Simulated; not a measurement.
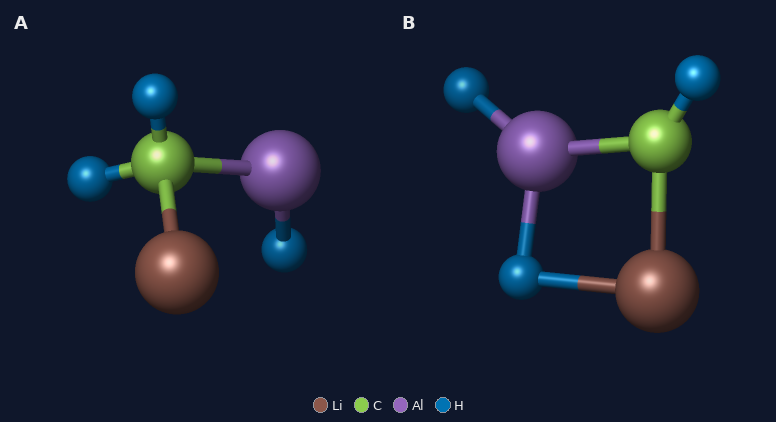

2 stationary structures of one formula. Charge 0, doublet. Geometries: PBE0-D4/def2-TZVP. Electronic energies: UHF-CCSD(T) (frozen core)/def2-TZVPP, without zero-point energy. No frequency run is at hand to confirm each as a minimum.

**Rank them by energy, lowest first.**

A is lowest (C1); B lies 73.1 kJ/mol above it (C1).

Give E(B) − E(A) in kJ/mol at these levels too: r2SCAN-D4/def2-TZVPP; ωB97M-V/def2-TZVPP; PBE-D4/def2-TZVPP; PBE0-D4/def2-TZVP; UHF-CCSD(T) (frozen core)/def2-TZVPP; B3LYP-D4/def2-TZVPP; PBE0-D4/def2-TZVPP.

| level | E(B) − E(A) (kJ/mol) |
| --- | --- |
| r2SCAN-D4/def2-TZVPP | +72.6 |
| ωB97M-V/def2-TZVPP | +65.3 |
| PBE-D4/def2-TZVPP | +83.2 |
| PBE0-D4/def2-TZVP | +79.3 |
| UHF-CCSD(T) (frozen core)/def2-TZVPP | +73.1 |
| B3LYP-D4/def2-TZVPP | +66.9 |
| PBE0-D4/def2-TZVPP | +79.3 |

Time and hardware: 14 timed runs behind this (inputs of 6 atoms) needed 2.2 to 52 s of wall time each (median 6 s), on 2 threads of Arm Neoverse V2. The hosts were shared with other jobs. The program was a development build.
